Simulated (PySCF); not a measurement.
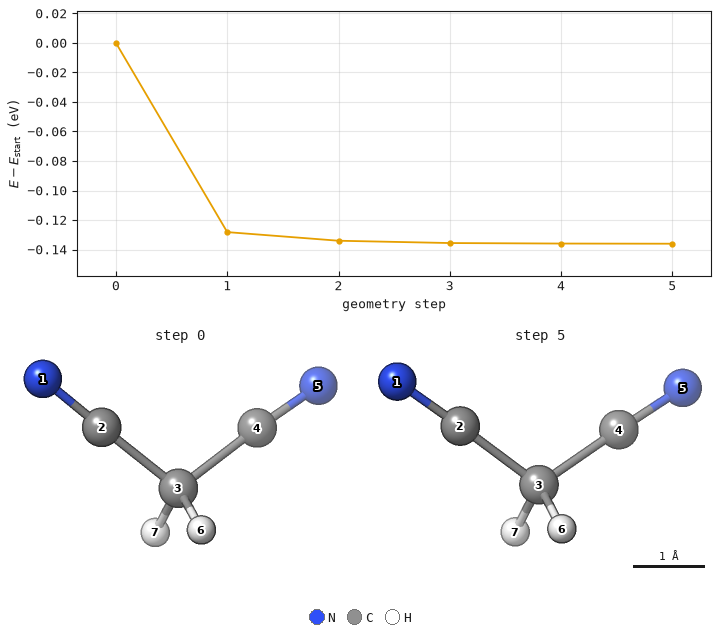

First and last geometry of a relaxation of C3H2N2, with the history of the run. The picture is a ball-and-stick view, seen at a tilt.

The start comes from GFN2-xTB. Its atoms were then displaced at random by about 0.01 Å.

These are results of PBE0-D3(BJ)/def2-TZVP geometry optimisation, gas phase (PySCF 2.14.0, density-fitted response routines), not measurements. 

### Read the history and describe the run.

It converged. The energy falls by 0.136 eV in 5 geometry steps. The atom that moves furthest after the best rigid fit is N1 (0.092 Å). By element the largest moves are N 0.092 Å, C 0.052 Å, H 0.025 Å. Near-neighbour distances that change, for instance: C3–C4 1.490 → 1.458 Å, C4–N5 1.116 → 1.147 Å, N1–C2 1.129 → 1.147 Å, C3–H6 1.084 → 1.094 Å. Bond angles that change, for instance: C2–C3–C4 108.2° → 112.8°, H6–C3–H7 111.5° → 107.4°. The run took 28 s on 1 thread of Intel(R) Xeon(R) 6975P-C, with other jobs on the host.
